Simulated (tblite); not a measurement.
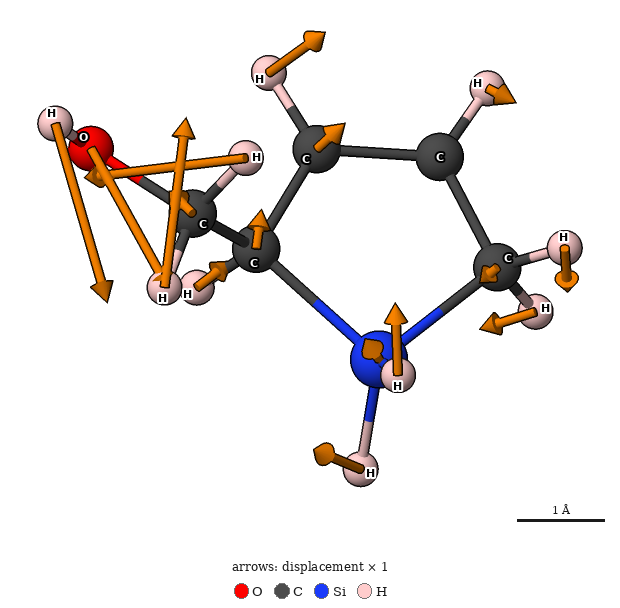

A relaxation of C5H10OSi (charge +1, multiplicity 2). The starting structure is drawn; orange arrows show the displacements, at their true length. The two geometries are superimposed by the best rigid fit.

Style: ball-and-stick. Shown at a tilt.

Theory: GFN2-xTB geometry optimisation, gas phase in tblite. 

Q: What did the optimiser do to the structure, and how much energy did it gain?

A: After 166 geometry steps the energy has fallen by 22.4 kcal/mol. The largest move after the best rigid fit is that of an H atom, 2.41 Å. By element the largest moves are H 2.41 Å, O 2.07 Å, C 0.54 Å, Si 0.44 Å. Some distances before and after: O–Si 4.173 → 2.471 Å, C–Si 1.945 → 2.071 Å, C–C 1.446 → 1.356 Å, C–C 1.507 → 1.434 Å. Among the angles between lasting bonds that change: Si–C–H 107.6° → 94.0°, C–C–C 112.9° → 123.8°, C–Si–C 94.9° → 84.9°. Among other motions, torsion angles change about C–C by about 145°. Cost: 1 s on 1 thread of Arm Neoverse V2, on a shared host.
